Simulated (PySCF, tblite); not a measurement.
# C2H4Cl2O: deprotonation

Aim: compute the deprotonation of C2H4Cl2O (`OCC(Cl)Cl`).

Programs: tblite 0.8.0 and PySCF 2.14.0, with routines of our own; each step states its level. All values are computed. Atoms count from 0.

### Step 1. The starting structure

9 atoms, charge 0, multiplicity 1; geometry from: start built from the parent or by distance geometry.

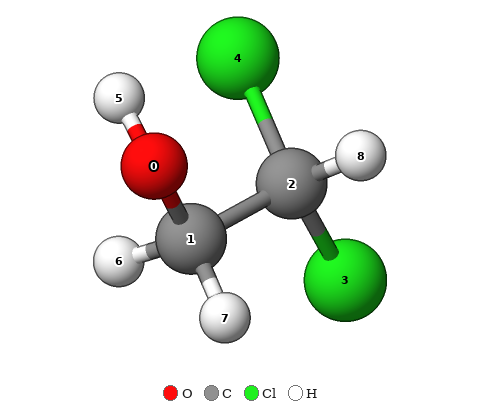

The starting geometry (oxygen red, carbon grey, chlorine green, hydrogen white).

### Step 2. Geometry optimisation with GFN2-xTB

Job settings and geometry (Å):

```
{"job": {"kind": "relax", "xc": "GFN2-xTB", "basis": "xTB"}, "charge": 0, "multiplicity": 1}
O     -1.394600     0.765900     0.453400
C     -0.648800    -0.340500    -0.003400
C      0.882800    -0.090500     0.130900
Cl     1.792400    -1.529800    -0.294500
Cl     1.326800     1.241900    -0.962900
H     -1.228000     1.509400    -0.157000
H     -0.938100    -0.586100    -1.016900
H     -0.907300    -1.185800     0.661600
H      1.141900     0.227500     1.138500
```

Run with:

```
$ OMP_NUM_THREADS=1 python redox_run.py task.json out
```

The driver reads the jobs from task.json and runs them one after another.

Log:

```text
step      E/eV     max force
  0    -529.91695    1.016
  1    -529.94068    0.383
  2    -529.94526    0.262
  3    -529.94875    0.178
  4    -529.95058    0.174
  5    -529.95231    0.114
  6    -529.95291    0.073
  7    -529.95330    0.070
  8    -529.95373    0.080
  9    -529.95415    0.081
 10    -529.95443    0.048
 11    -529.95464    0.042
 12    -529.95485    0.046
 13    -529.95505    0.049
 14    -529.95520    0.033
 15    -529.95528    0.029
 16    -529.95535    0.021
 17    -529.95541    0.024
 18    -529.95546    0.024
 19    -529.95550    0.019
 20    -529.95553    0.020
 21    -529.95558    0.029
 22    -529.95565    0.036
 23    -529.95570    0.031
 24    -529.95575    0.017
 25    -529.95577    0.011
 26    -529.95578    0.011
 27    -529.95579    0.009
```

Hardware: 1 thread of Intel Xeon at 2.50GHz, shared host.

Step by step:

```
step  energy from step 0 (eV)  largest force (eV/Å)
   0                   0.0000                1.0162
   1                  -0.0237                0.3833
   2                  -0.0283                0.2618
   3                  -0.0318                0.1775
   4                  -0.0336                0.1742
   5                  -0.0354                0.1141
   6                  -0.0360                0.0729
   7                  -0.0363                0.0701
   8                  -0.0368                0.0796
   9                  -0.0372                0.0810
  10                  -0.0375                0.0479
  11                  -0.0377                0.0421
  12                  -0.0379                0.0457
  13                  -0.0381                0.0485
  14                  -0.0382                0.0334
  15                  -0.0383                0.0286
  16                  -0.0384                0.0215
  17                  -0.0385                0.0235
  18                  -0.0385                0.0238
  19                  -0.0385                0.0188
  20                  -0.0386                0.0198
  21                  -0.0386                0.0292
  22                  -0.0387                0.0356
  23                  -0.0387                0.0306
  24                  -0.0388                0.0173
  25                  -0.0388                0.0114
  26                  -0.0388                0.0112
  27                  -0.0388                0.0091
```

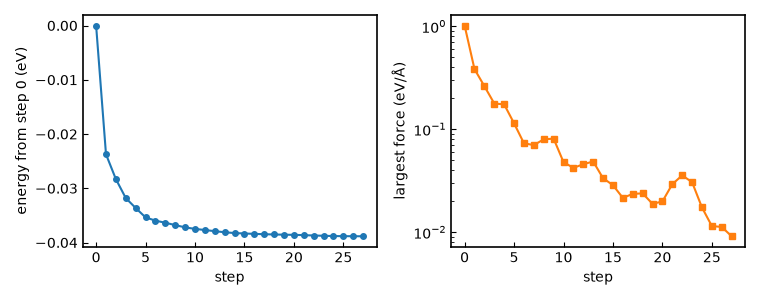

Energy and force, step by step.

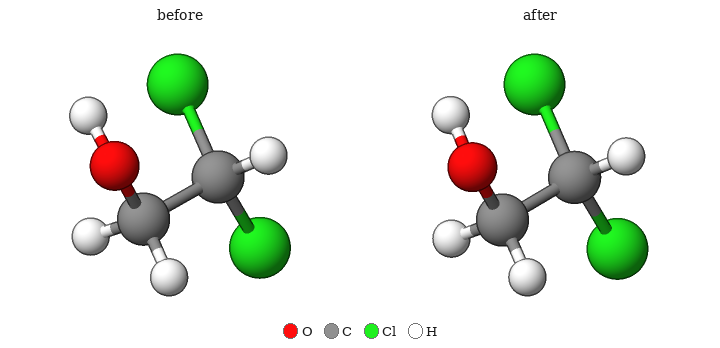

The geometry before (left) and after (right).

Close pairs (by a distance rule), those that changed most:

```
  bond  before (Å)  after (Å)  change (Å)
 C1–C2       1.558      1.529      -0.029
 C1–H6       1.082      1.099      +0.017
 O0–C1       1.410      1.394      -0.016
C2–Cl3       1.755      1.771      +0.016
 C1–H7       1.106      1.093      -0.013
 O0–H5       0.976      0.967      -0.010
C2–Cl4       1.780      1.786      +0.006
 C2–H8       1.088      1.092      +0.004
```

The final coordinates are the input of the step that follows.

### Step 3. Infrared spectrum with GFN2-xTB

Job settings and geometry (Å):

```
{"job": {"kind": "ir", "xc": "GFN2-xTB", "basis": "xTB"}, "charge": 0, "multiplicity": 1}
O     -1.395990     0.754857     0.433648
C     -0.650813    -0.343274     0.007078
C      0.850392    -0.077817     0.122801
Cl     1.771903    -1.530528    -0.296677
Cl     1.302998     1.258837    -0.971702
H     -1.175250     1.516521    -0.119085
H     -0.890184    -0.623458    -1.028068
H     -0.915773    -1.171869     0.668879
H      1.129840     0.228719     1.132768
```

Log:

```text
mode    cm-1     km/mol
  1     105.6      8.08
  2     188.9      2.40
  3     240.5      3.03
  4     353.1     35.77
  5     391.4      0.50
  6     414.9    149.98
  7     630.9      8.11
  8     742.5      3.98
  9     948.9     14.28
 10    1032.0      8.86
 11    1087.6    103.76
 12    1139.1     15.88
 13    1155.0     39.90
 14    1207.1     36.39
 15    1302.4     39.33
 16    1333.7     73.49
 17    1456.2      4.37
 18    2897.1     24.11
 19    2950.4      0.21
 20    2981.8      8.07
 21    3494.3      9.77
ZPE 155.834  H(298)-E 174.155  G(298)-E 75.593 kJ/mol  S 330.58 J/(mol K)
```

Which atoms move in the most intense modes:

```
cm⁻¹  km/mol                                 atoms
 353    35.8  Cl3 23 %, C2 17 %, H5 16 %, Cl4 13 %
 415   150.0                      H5 65 %, O0 18 %
1088   103.8    O0 36 %, C1 33 %, H7 14 %, H8 12 %
1155    39.9                               H8 77 %
1207    36.4             H8 46 %, H7 27 %, C2 10 %
1302    39.3                      H6 58 %, H5 22 %
1334    73.5    H7 38 %, H5 26 %, C1 16 %, H6 13 %
2897    24.1                               H6 92 %
```

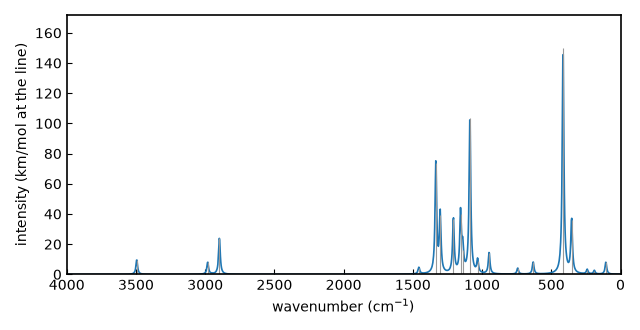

The infrared spectrum from these modes, unscaled. Lines are broadened to a width of 14 cm⁻¹ (Lorentzian).

### Step 4. Geometry optimisation at PBE0-D3(BJ)/def2-SVP

The job, as its differences from that of step 3:

```diff
@@ -1,2 +1,2 @@
-{"job": {"kind": "ir", "xc": "GFN2-xTB", "basis": "xTB"}, "charge": 0, "multiplicity": 1}
+{"job": {"xc": "PBE0", "basis": "def2-SVP", "d3": "d3bj", "grid": 1, "kind": "geom"}, "charge": 0, "multiplicity": 1}
 O     -1.395990     0.754857     0.433648
```

Log:

```text
step   0  E = -1073.36164874  max force = 0.013508
step   1  E = -1073.36224454  max force = 0.003617
step   2  E = -1073.36234407  max force = 0.002086
step   3  E = -1073.36229782  max force = 0.002576
step   4  E = -1073.36234237  max force = 0.000626
step   5  E = -1073.36234151  max force = 0.000241
step   6  E = -1073.36234283  max force = 0.000073
optimisation converged
```

It took 74 s on 1 thread of Intel Xeon at 2.50GHz, shared host.

Relaxation path: (the energy doesn't fall at every step)

```
step  energy from step 0 (eV)  largest force component (eV/Å)
   0                   0.0000                          0.6946
   1                  -0.0162                          0.1860
   2                  -0.0189                          0.1073
   3                  -0.0177                          0.1325
   4                  -0.0189                          0.0322
   5                  -0.0189                          0.0124
   6                  -0.0189                          0.0038
```

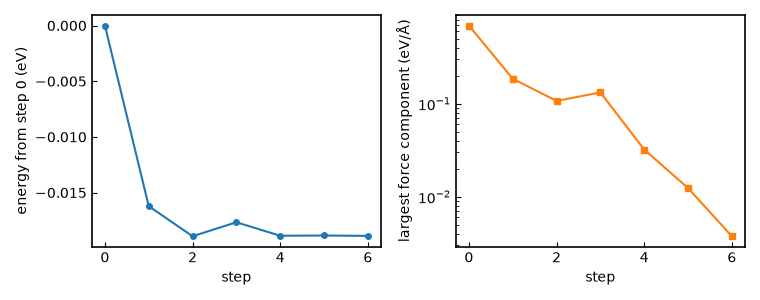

Energy and largest force along the relaxation.

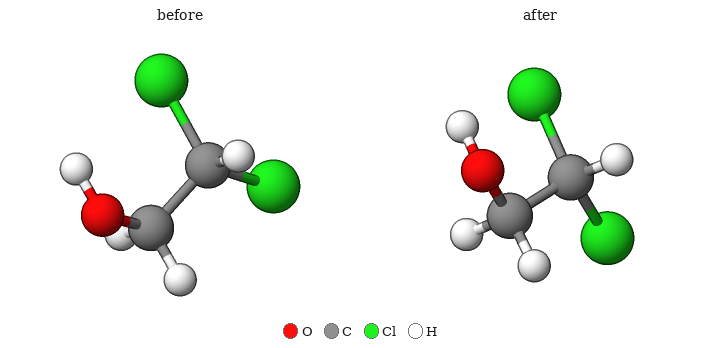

The geometry before (left) and after (right).

Close pairs (by a distance rule), those that changed most:

```
  bond  before (Å)  after (Å)  change (Å)
 C1–H6       1.099      1.108      +0.009
 C1–C2       1.529      1.520      -0.009
 C1–H7       1.093      1.101      +0.008
 O0–C1       1.394      1.388      -0.006
 C2–H8       1.092      1.097      +0.005
C2–Cl4       1.786      1.790      +0.004
C2–Cl3       1.771      1.770      -0.001
 O0–H5       0.967      0.966      -0.001
```

The next job starts from the end point, and lists it.

```
                         at the end point                value
  point group (found at 0.08 Å tolerance)                   C1
rotational constants (GHz, main isotopes)  3.843, 2.377, 1.534
                        dipole moment (D)                 0.25
```

### Step 5. Harmonic vibrations (C2H4Cl2O): PBE0-D3(BJ)/def2-SVP

Job settings and geometry (Å):

```
{"job": {"xc": "PBE0", "basis": "def2-SVP", "d3": "d3bj", "grid": 2, "kind": "hessian"}, "charge": 0, "multiplicity": 1}
O     -0.781333     1.294045     0.653013
C     -0.698859    -0.022281     0.220892
C      0.734818    -0.425901    -0.083724
Cl     0.812970    -2.132174    -0.547639
Cl     1.382767     0.628362    -1.376916
H     -0.445263     1.852769    -0.059869
H     -1.311144    -0.235590    -0.677259
H     -1.062070    -0.670668     1.033497
H      1.387887    -0.279150     0.785379
```

Log:

```text
coarse grid: 8992 points
cycle   1  E = -1073.1568638265  dE =  5.418e-01  |g| = 6.560e-01  |ddm| = 3.001e+00
cycle   2  E = -1073.0415524923  dE =  1.153e-01  |g| = 1.000e+00  |ddm| = 1.519e+00
cycle   3  E = -1073.2440423788  dE = -2.025e-01  |g| = 6.268e-02  |ddm| = 9.939e-01
cycle   4  E = -1073.2448259891  dE = -7.836e-04  |g| = 2.845e-02  |ddm| = 8.693e-02
cycle   5  E = -1073.2450019062  dE = -1.759e-04  |g| = 9.773e-03  |ddm| = 3.615e-02
cycle   6  E = -1073.2450235780  dE = -2.167e-05  |g| = 1.439e-03  |ddm| = 1.272e-02
cycle   7  E = -1073.2450240275  dE = -4.495e-07  |g| = 3.788e-04  |ddm| = 1.803e-03
final grid: 78608 points
cycle   8  E = -1073.3623443826  dE = -1.694e-05  |g| = 7.052e-03  |ddm| = 1.892e-02
cycle   9  E = -1073.3623347025  dE =  9.680e-06  |g| = 9.928e-03  |ddm| = 1.399e-02
cycle  10  E = -1073.3623547912  dE = -2.009e-05  |g| = 8.074e-04  |ddm| = 8.380e-03
cycle  11  E = -1073.3623549395  dE = -1.483e-07  |g| = 1.780e-04  |ddm| = 1.065e-03
cycle  12  E = -1073.3623549464  dE = -6.966e-09  |g| = 5.322e-05  |ddm| = 1.982e-04
cycle  13  E = -1073.3623549470  dE = -6.023e-10  |g| = 1.712e-05  |ddm| = 6.500e-05
cycle  14  E = -1073.3623549471  dE = -6.116e-11  |g| = 2.888e-06  |ddm| = 2.185e-05
converged SCF energy = -1073.3623549471

mode    cm-1
  1     157.5
  2     213.9
  3     269.7
  4     384.2
  5     425.1
  6     444.1
  7     673.9
  8     823.1
  9     980.9
 10    1093.3
 11    1152.0
 12    1208.0
 13    1228.2
 14    1283.0
 15    1384.2
 16    1416.0
 17    1478.1
 18    3030.9
 19    3132.0
 20    3169.0
 21    3836.5
ZPE 166.182  H(298)-E 183.589  G(298)-E 86.971 kJ/mol  S 324.06 J/(mol K)
```

Run time: 5.7 min. Hardware: 1 thread of Intel Xeon at 2.50GHz, shared host; peak memory 1.5 GiB.

Zero-point energy 166.18 kJ/mol (xTB gave 155.83).

### Step 6. Single point (C2H4Cl2O): M06-2X/ma-def2-TZVP

Geometry: PBE0-D3(BJ)/def2-SVP.

The job, as its differences from that of step 5:

```diff
@@ -1,2 +1,2 @@
-{"job": {"xc": "PBE0", "basis": "def2-SVP", "d3": "d3bj", "grid": 2, "kind": "hessian"}, "charge": 0, "multiplicity": 1}
+{"job": {"kind": "sp", "xc": "M06-2X", "basis": "ma-def2-TZVP", "grid": 3}, "charge": 0, "multiplicity": 1}
 O     -0.781333     1.294045     0.653013
```

Log:

```text
coarse grid: 38064 points
cycle   1  E = -1074.1304431682  dE =  7.076e-01  |g| = 6.809e-01  |ddm| = 2.107e+00
cycle   2  E = -1074.0700711750  dE =  6.037e-02  |g| = 9.101e-01  |ddm| = 1.237e+00
cycle   3  E = -1074.2306801252  dE = -1.606e-01  |g| = 4.115e-02  |ddm| = 6.421e-01
cycle   4  E = -1074.2310690590  dE = -3.889e-04  |g| = 2.200e-02  |ddm| = 6.387e-02
cycle   5  E = -1074.2311735371  dE = -1.045e-04  |g| = 8.025e-03  |ddm| = 2.730e-02
cycle   6  E = -1074.2311874736  dE = -1.394e-05  |g| = 2.331e-03  |ddm| = 7.666e-03
cycle   7  E = -1074.2311886851  dE = -1.211e-06  |g| = 4.258e-04  |ddm| = 3.084e-03
final grid: 119312 points
cycle   8  E = -1074.2334808275  dE = -1.243e-05  |g| = 2.742e-03  |ddm| = 1.903e-02
cycle   9  E = -1074.2334815466  dE = -7.191e-07  |g| = 1.617e-03  |ddm| = 3.545e-03
cycle  10  E = -1074.2334819240  dE = -3.774e-07  |g| = 2.069e-04  |ddm| = 1.567e-03
cycle  11  E = -1074.2334819328  dE = -8.778e-09  |g| = 1.488e-04  |ddm| = 2.914e-04
cycle  12  E = -1074.2334819382  dE = -5.440e-09  |g| = 2.892e-05  |ddm| = 1.534e-04
converged SCF energy = -1074.2334819382
```

It took 67 s on 1 thread of Intel Xeon at 2.50GHz, shared host; peak memory 0.69 GiB.

### Step 7. Optimising the geometry with GFN2-xTB

This step treats C2H3Cl2O−, `[O-]CC(Cl)Cl`.

Job settings and geometry (Å):

```
{"job": {"kind": "relax", "xc": "GFN2-xTB", "basis": "xTB"}, "charge": -1, "multiplicity": 1}
O     -0.765100     1.287900     0.647700
C     -0.709600    -0.013600     0.197900
C      0.752300    -0.433500    -0.080500
Cl     0.810500    -2.117600    -0.568200
Cl     1.379500     0.624500    -1.365600
H     -1.322100    -0.237300    -0.686000
H     -1.061600    -0.664800     1.022500
H      1.399300    -0.270100     0.790400
```

Log:

```text
step      E/eV     max force
  0    -521.24777    3.225
  1    -521.41200    0.953
  2    -521.43832    0.759
  3    -521.45429    0.441
  4    -521.46082    0.193
  5    -521.46239    0.165
  6    -521.46488    0.140
  7    -521.46628    0.139
  8    -521.46804    0.130
  9    -521.46944    0.133
 10    -521.47072    0.123
 11    -521.47155    0.084
 12    -521.47214    0.076
 13    -521.47275    0.069
 14    -521.47353    0.092
 15    -521.47445    0.087
 16    -521.47535    0.104
 17    -521.47614    0.090
 18    -521.47684    0.091
 19    -521.47757    0.099
 20    -521.47849    0.118
 21    -521.47950    0.132
 22    -521.48045    0.094
 23    -521.48129    0.079
 24    -521.48208    0.078
 25    -521.48292    0.118
 26    -521.48375    0.117
 27    -521.48433    0.080
 28    -521.48463    0.051
 29    -521.48478    0.043
 30    -521.48488    0.025
 31    -521.48493    0.023
 32    -521.48496    0.020
 33    -521.48499    0.018
 34    -521.48501    0.010
 35    -521.48502    0.012
 36    -521.48503    0.011
 37    -521.48504    0.010
 38    -521.48505    0.011
 39    -521.48506    0.009
```

Along the way: (not every step is listed)

```
step  energy from step 0 (eV)  largest force (eV/Å)
   0                   0.0000                3.2250
   1                  -0.1642                0.9534
   2                  -0.1906                0.7593
   3                  -0.2065                0.4412
   4                  -0.2131                0.1934
   5                  -0.2146                0.1652
   6                  -0.2171                0.1397
   7                  -0.2185                0.1385
   8                  -0.2203                0.1301
  10                  -0.2230                0.1226
  12                  -0.2244                0.0758
  14                  -0.2258                0.0916
  16                  -0.2276                0.1037
  18                  -0.2291                0.0910
  20                  -0.2307                0.1181
  22                  -0.2327                0.0940
  24                  -0.2343                0.0781
  26                  -0.2360                0.1167
  28                  -0.2369                0.0515
  30                  -0.2371                0.0252
  32                  -0.2372                0.0197
  34                  -0.2372                0.0099
  35                  -0.2373                0.0122
  36                  -0.2373                0.0110
  37                  -0.2373                0.0099
  38                  -0.2373                0.0112
  39                  -0.2373                0.0094
```

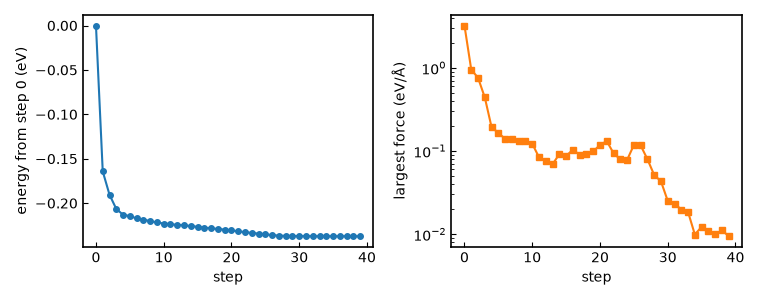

Energy and largest force along the relaxation.

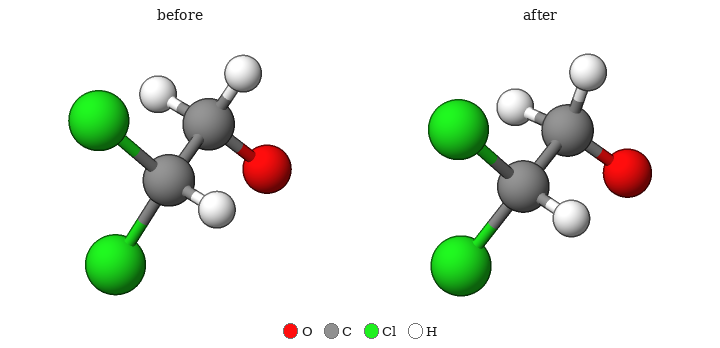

The geometry before (left) and after (right).

Distances of close pairs at the start and the end, largest changes first:

```
  bond  before (Å)  after (Å)  change (Å)
 O0–C1       1.378      1.291      -0.087
C2–Cl3       1.754      1.804      +0.049
 C1–H5       1.098      1.134      +0.035
 C1–H6       1.108      1.141      +0.033
 C1–C2       1.546      1.571      +0.024
C2–Cl4       1.779      1.758      -0.020
 C2–H7       1.097      1.092      -0.005
```

The next job starts from the end point, and lists it.

### Step 8. Vibrational analysis with GFN2-xTB

Job settings and geometry (Å):

```
{"job": {"kind": "ir", "xc": "GFN2-xTB", "basis": "xTB"}, "charge": -1, "multiplicity": 1}
O     -0.718559     1.216924     0.789345
C     -0.742766     0.046218     0.245275
C      0.723543    -0.397029    -0.101082
Cl     0.931375    -2.155834    -0.442150
Cl     1.362658     0.501367    -1.470853
H     -1.332262    -0.055021    -0.718026
H     -1.115748    -0.804037     0.908364
H      1.374910    -0.177121     0.747240
```

Log:

```text
mode    cm-1     km/mol
  1      89.4     14.19
  2     160.4     20.72
  3     234.8      1.95
  4     323.3      5.37
  5     371.9     24.13
  6     572.7     34.39
  7     660.2     16.98
  8     832.7     52.13
  9    1011.0      6.65
 10    1161.3     90.03
 11    1184.6     23.24
 12    1248.4     75.35
 13    1273.3    178.49
 14    1343.5     52.63
 15    1501.7     41.77
 16    2311.2    335.43
 17    2483.7    211.77
 18    2958.8     10.33
ZPE 117.969  H(298)-E 136.041  G(298)-E 37.582 kJ/mol  S 330.23 J/(mol K)
```

Hardware: 1 thread of Intel Xeon at 2.50GHz, shared host.

Which atoms move in the most intense modes:

```
cm⁻¹  km/mol                               atoms
 833    52.1                    C1 45 %, C2 42 %
1161    90.0                             H7 84 %
1248    75.3  H6 31 %, H5 30 %, O0 16 %, C1 15 %
1273   178.5  C1 37 %, O0 30 %, H5 13 %, H6 11 %
1344    52.6                    H5 42 %, H6 42 %
1502    41.8                    H5 47 %, H6 46 %
2311   335.4                    H6 68 %, H5 25 %
2484   211.8                    H5 71 %, H6 27 %
```

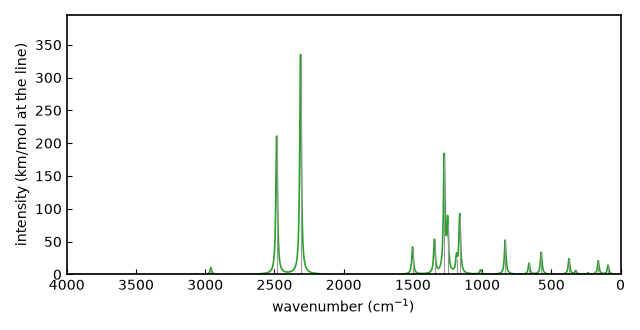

The infrared spectrum from these modes, unscaled. Lines are broadened to a width of 14 cm⁻¹ (Lorentzian).

### Step 9. Relaxing the molecule at PBE0-D3(BJ)/def2-SVP

This step treats C₂H₃Cl₂O−, `[O-]CC(Cl)Cl`.

The job, as its differences from that of step 8:

```diff
@@ -1,2 +1,2 @@
-{"job": {"kind": "ir", "xc": "GFN2-xTB", "basis": "xTB"}, "charge": -1, "multiplicity": 1}
+{"job": {"xc": "PBE0", "basis": "def2-SVP", "d3": "d3bj", "grid": 1, "kind": "geom"}, "charge": -1, "multiplicity": 1}
 O     -0.718559     1.216924     0.789345
```

Log:

```text
step   0  E = -1072.75159082  max force = 0.014115
step   1  E = -1072.75430796  max force = 0.006330
step   2  E = -1072.75445891  max force = 0.000614
step   3  E = -1072.75446599  max force = 0.000274
optimisation converged
```

It took 43 s on 1 thread of Intel Xeon at 2.50GHz, shared host.

Along the way:

```
step  energy from step 0 (eV)  largest force component (eV/Å)
   0                   0.0000                          0.7258
   1                  -0.0739                          0.3255
   2                  -0.0780                          0.0316
   3                  -0.0782                          0.0141
```

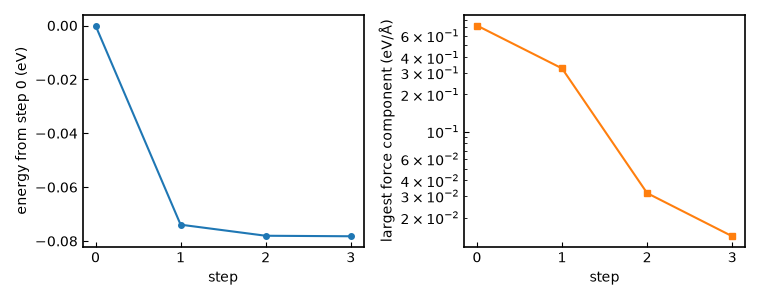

Energy and force, step by step.

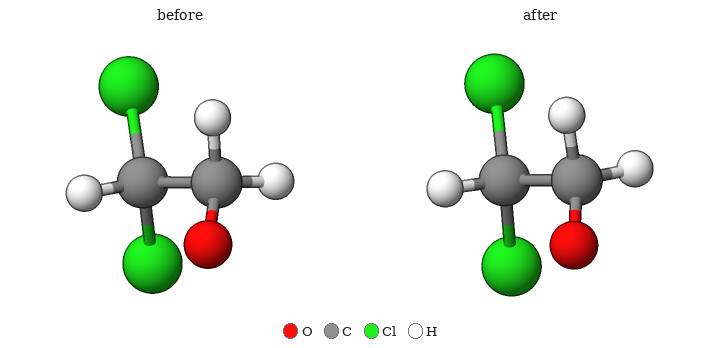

The geometry before (left) and after (right).

Distances of close pairs at the start and the end, largest changes first:

```
  bond  before (Å)  after (Å)  change (Å)
C2–Cl4       1.758      1.799      +0.041
C2–Cl3       1.804      1.835      +0.031
 C1–C2       1.571      1.553      -0.018
 C1–H5       1.134      1.149      +0.016
 C1–H6       1.141      1.155      +0.014
 C2–H7       1.092      1.098      +0.006
 O0–C1       1.291      1.292      +0.001
```

The next job starts from the end point, and lists it.

```
                         at the end point                value
  point group (found at 0.08 Å tolerance)                   C1
rotational constants (GHz, main isotopes)  3.693, 2.399, 1.517
```

[end of part 1 of 4]
